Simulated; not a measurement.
BH$_{2}$ClF$_{2}$: several calculations on one system

## 1. Relaxation

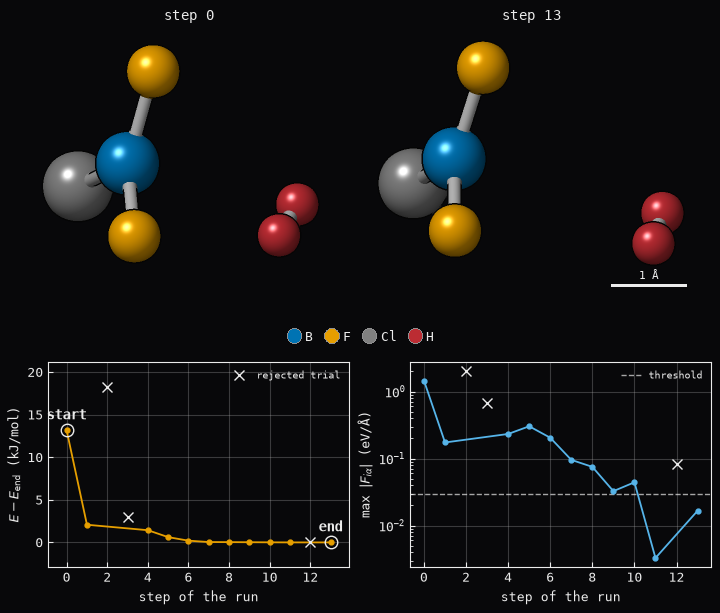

First and last geometry of a relaxation of BH2ClF2, with the history of the run. A ball-and-stick model, seen from a free direction.

The run was meant to prepare an end point of a later path (reaction) calculation, from a guessed geometry; whether the relaxed structure still is that end point isn't judged here.

These are results of RKS PBE-D4/def2-SVP, not measurements.

The input:
```yaml
crystal:
  periodic: [false, false, false]
  atoms:
    - { symbol: B, position_ang: [-0.040244, 0.261862, 0.033561] }
    - { symbol: F, position_ang: [-0.03706, 0.523112, 1.331637] }
    - { symbol: F, position_ang: [1.110762, 0.057366, -0.587192] }
    - { symbol: Cl, position_ang: [-1.539393, 0.292906, -0.879853] }
    - { symbol: H, position_ang: [-0.170922, -2.036446, 0.695102] }
    - { symbol: H, position_ang: [-0.132043, -1.604, 1.270944] }
basis:
  gaussian: { orbitals: def2-SVP }
hamiltonian:
  xc: pbe
  dispersion: d4
relax:
  f_tol: 0.03
  max_steps: 50
```

Run as
```bash
dft run input.yaml --threads 1 --pin off --max-ram 2048MiB --backend cpu --events-out ev --progress --plain --runs-dir out
```

Q: Did the run converge, and what did it change?

A: It converged. After 10 accepted moves (13 points after the start) the energy has fallen by 13.2 kJ/mol. Largest force component: 1.5 eV/Å at the start, 0.017 eV/Å at the end. The line search rejected the trial steps at points 2, 3, 12 of the run, counted from 0. The forces were under the threshold at step 11 (counted from 0), but the run went on from there. The atom that moves furthest after the best rigid fit is H6 (0.45 Å). Largest moves by element: H 0.45 Å, F 0.30 Å, B 0.22 Å, Cl 0.10 Å. Among the contacts that change: H5–H6 0.721 → 0.769 Å.

## 2. Relaxation

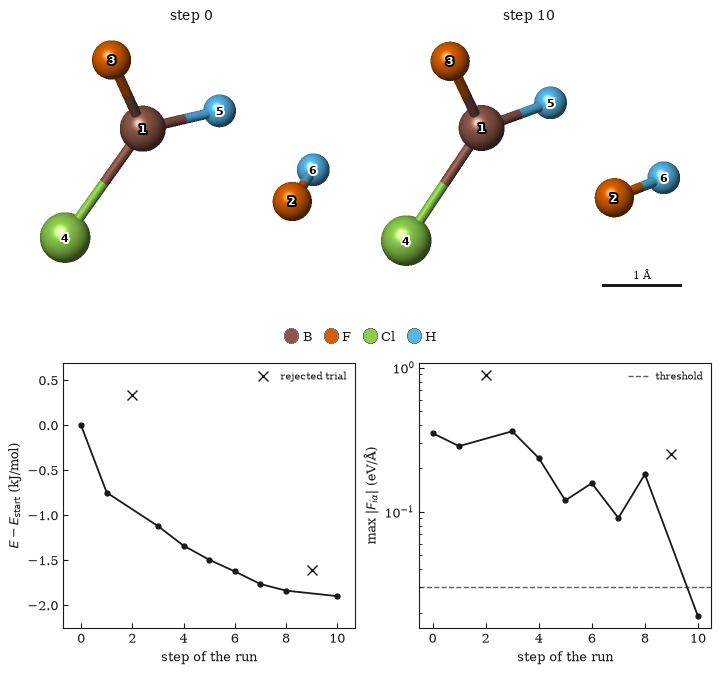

First and last geometry of a relaxation of BH2ClF2, with the history of the run. A ball-and-stick model, seen at a tilt.

The run was meant to prepare an end point of a later path (reaction) calculation, from a guessed geometry; whether the relaxed structure still is that end point isn't judged here.

Computed with RKS PBE-D4/def2-SVP.

Input
```yaml
crystal:
  periodic: [false, false, false]
  atoms:
    - { symbol: B, position_ang: [-0.082716, -0.456384, -0.427188] }
    - { symbol: F, position_ang: [-0.068695, 0.012043, 2.046451] }
    - { symbol: F, position_ang: [1.068092, 0.137869, -0.693925] }
    - { symbol: Cl, position_ang: [-1.586079, 0.238985, -0.996702] }
    - { symbol: H, position_ang: [-0.084466, -1.540565, 0.094317] }
    - { symbol: H, position_ang: [-0.055036, -0.897147, 1.841246] }
basis:
  gaussian: { orbitals: def2-SVP }
hamiltonian:
  xc: pbe
  dispersion: d4
relax:
  f_tol: 0.03
  max_steps: 50
```

Launched with:
```bash
dft run input.yaml --threads 1 --pin off --max-ram 2048MiB --backend cpu --events-out ev --progress --plain --runs-dir out
```

Read the history and describe the run.

It converged. The atom that moves furthest after the best rigid fit is H6 (0.22 Å). By element the largest moves are H 0.22 Å, F 0.21 Å, Cl 0.09 Å, B 0.03 Å. Near-neighbour distances that change, for instance: B1–H5 1.203 → 1.216 Å, B1–Cl4 1.752 → 1.763 Å, F2–H6 0.932 → 0.938 Å. After 8 accepted moves (10 points after the start) the energy has fallen by 1.90 kJ/mol. Largest force component: 0.35 eV/Å at the start, 0.019 eV/Å at the end. The line search rejected the trial steps at points 2, 9 of the run, counted from 0.

```
step  E − E(0), kJ/mol  largest force component, eV/Å      note
   0              0.00                         0.3516          
   1             -0.75                         0.2857          
   2              0.34                         0.8925  rejected
   3             -1.12                         0.3624          
   4             -1.34                         0.2363          
   5             -1.49                         0.1200          
   6             -1.62                         0.1581          
   7             -1.76                         0.0908          
   8             -1.84                         0.1823          
   9             -1.60                         0.2501  rejected
  10             -1.90                         0.0189
```

## 3. Path

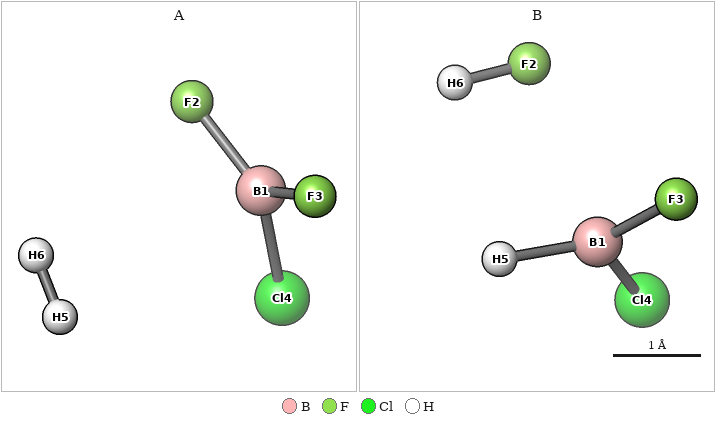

The two relaxed end points of a path for BH2ClF2, made up at the start of BClF2 and H$_{2}$. Style: ball-and-stick. Shown at a tilt.

Level of theory: RKS PBE-D4/def2-SVP.

Run with 7 movable images; climbing image; force threshold 0.03 eV/Å; iteration limit 60.

Start:
```xyz
6

B    -0.0249    0.4716   -0.0347
F    -0.0208    0.8095    1.2451
F     1.1264    0.2258   -0.6380
Cl   -1.5319    0.3765   -0.9253
H    -0.2513   -2.3711    0.7750
H    -0.1064   -2.0174    1.4421
```

End:
```xyz
6

B    -0.0733   -0.4457   -0.4099
F    -0.0555   -0.0211    1.8564
F     1.0971    0.1342   -0.6386
Cl   -1.5522    0.3859   -0.8899
H    -0.1146   -1.6187   -0.0923
H    -0.1104   -0.9397    2.0384
```

> Predict the minimum-energy path and its barrier.

The energy climbs by 169.8 kJ/mol to image 6 and then falls by 43.0 kJ/mol, so the end point sits at +126.8 kJ/mol. Breaking: B1–F2 (1.32 → 1.64 at the top → 2.31 Å), H5–H6 (0.77 → 1.10 at the top → 2.24 Å). Forming: B1–H5 (2.96 → 1.34 at the top → 1.22 Å), F2–H6 (2.84 → 1.15 at the top → 0.94 Å). The band converged in 43 iterations. The largest component of the band force went from 4.3 to 0.021 eV/Å. The climbing image converged on the top of the path. Its vibrational analysis gives one imaginary mode (955i cm⁻¹), as a transition state must have.

Energies of the converged images:

| image | path (Å) | E (kJ/mol) |
| --- | --- | --- |
| 0 | 0.00 | 0.0 |
| 1 | 0.33 | 0.9 |
| 2 | 0.66 | 4.9 |
| 3 | 0.98 | 17.1 |
| 4 | 1.31 | 49.5 |
| 5 | 1.64 | 119.9 |
| 6 | 1.97 | 169.8 |
| 7 | 2.50 | 133.4 |
| 8 | 3.03 | 126.8 |

The geometry at the top of the path:

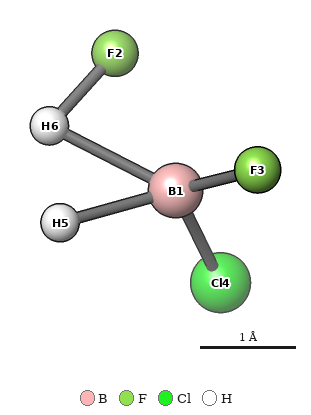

Limits of the set-up: the start holds two separate molecules, 2.8 Å apart at their closest, whose relative position is a soft coordinate.

Wall-clock times: PBE-D4/def2-SVP relaxation (2 runs, 6 atoms), 7.3 to 9.5 s each; PBE-D4/def2-SVP vibrational analysis, 14 s; PBE-D4/def2-SVP path search (6 atoms), 2.8 min. They ran on one thread of AMD EPYC 9R45 (Zen 5). This isn't a like-for-like benchmark. The hosts were shared with other jobs. The program was a development build.
